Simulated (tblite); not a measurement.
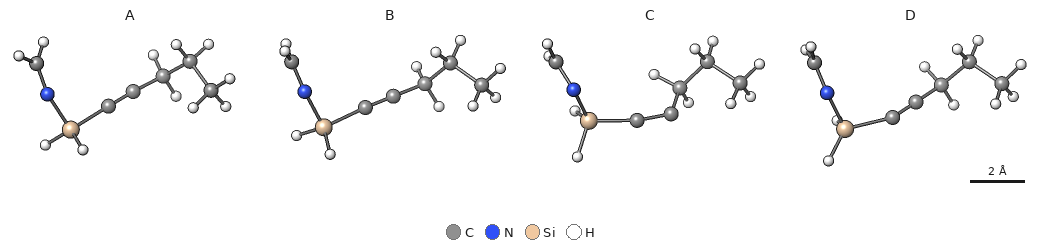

4 geometries from one relaxation of C6H11NSi (charge +1, multiplicity 2), in shuffled order. Style: ball-and-stick. Shown at a tilt.

Level of theory: tblite 0.8.0, GFN2-xTB geometry optimisation, gas phase. 

> Order the frames from highest to lowest energy.

C, D, B, A. They are steps 0, 20, 51, 142, at +54.4 kcal/mol, +10.8 kcal/mol, +1.90 kcal/mol relative to the last. The energy falls by 54.4 kcal/mol in 142 geometry steps. The largest moves after the best rigid fit, 1.47 Å, are those of C and H atoms. By element the largest moves are H 1.47 Å, C 1.46 Å, N 0.41 Å, Si 0.40 Å. Near-neighbour distances that change, for instance: C–C 1.322 → 1.213 Å, C–C 1.516 → 1.435 Å, C–H 1.134 → 1.092 Å, C–N 1.267 → 1.226 Å. Among the angles between lasting bonds that change: C–C–C 116.7° → 176.8°, C–N–Si 123.9° → 155.8°, Si–C–C 164.4° → 178.1°. Among other motions, groups turn about N–Si by about 85°. Cost: 1.1 s on 1 thread of Arm Neoverse V2 (shared host).
